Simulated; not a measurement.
# The potential step between two gates: H-GeGe-H chair bilayer, AA

Two oppositely charged gates put a neutral stack in a displacement field D. The voltage between them is D/ε₀ times an electrical distance, shorter than the real one because the stack screens.

How it was computed: unnamed code, plane waves with PAW datasets (the program's set soft_2), PBE-D3(BJ); isolated slab, charged sheets 5 Å from the outer atoms behind model barriers, atoms held. Voltages count from the uncharged case.

```
  run  D/ε₀ (V/nm)  step in an electron's potential, upper less lower gate (eV)
run 1       −1.810                                                       −2.033
run 2        0.000                                                        0.000
run 3        0.905                                                        1.017
run 4        1.810                                                        2.033
run 5        2.714                                                        3.049
run 6        3.619                                                            ?
```

Q: Estimate the withheld value from the rows shown.

A least-squares line through the 5 rows shown has slope 1.1233 and intercept 0.0002; no row lies more than 0.001 eV off it. The size of the slope, 1.123 nm, is the electrical distance; the sheets are 1.869 nm apart, and screening reaches beyond the outer atoms. At 3.619 it gives 1.1233 × 3.619 + 0.0002 = 4.065 eV, beyond the rows fitted. Rounding and scatter of the rows alone allow about ±0.001 eV there.

The run itself gives 4.064 eV: a miss of −0.001 eV, or 0.0 % of the value. Screening stays linear to within 1 % over this range.

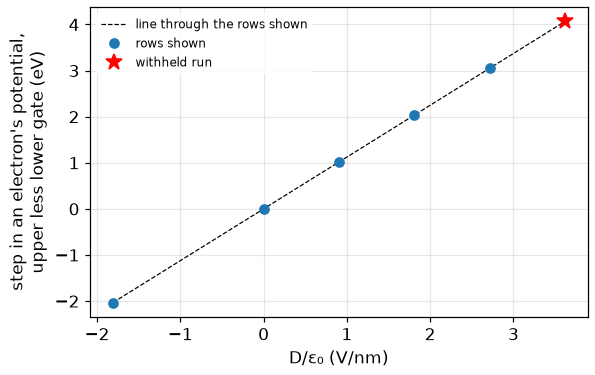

The fit and the withheld run.

**Limits.** The gates are model sheets, not atoms.

Measured cost of this study's runs, whether or not they are used above (PBE-D3(BJ), GeH, 8 atoms, cutoff 420 eV), all on 4 threads of Intel Xeon Platinum 8488C (Sapphire Rapids), shared host:

| run | k-mesh | runs | wall time |
| --- | --- | --- | --- |
| cell relaxation | 12×12×1 | 1 | 80 s |
| SCF, bands and DOS | 24×24×1 | 3 | 50 to 64 s each |
| SCF and bands | 24×24×1 | 3 | 53 to 57 s each |

[Logs are printed without paths, hosts, clocks, repeated set-up lines and the standing remarks that a program may print on its own settings, such as how far it seeks lower states.]
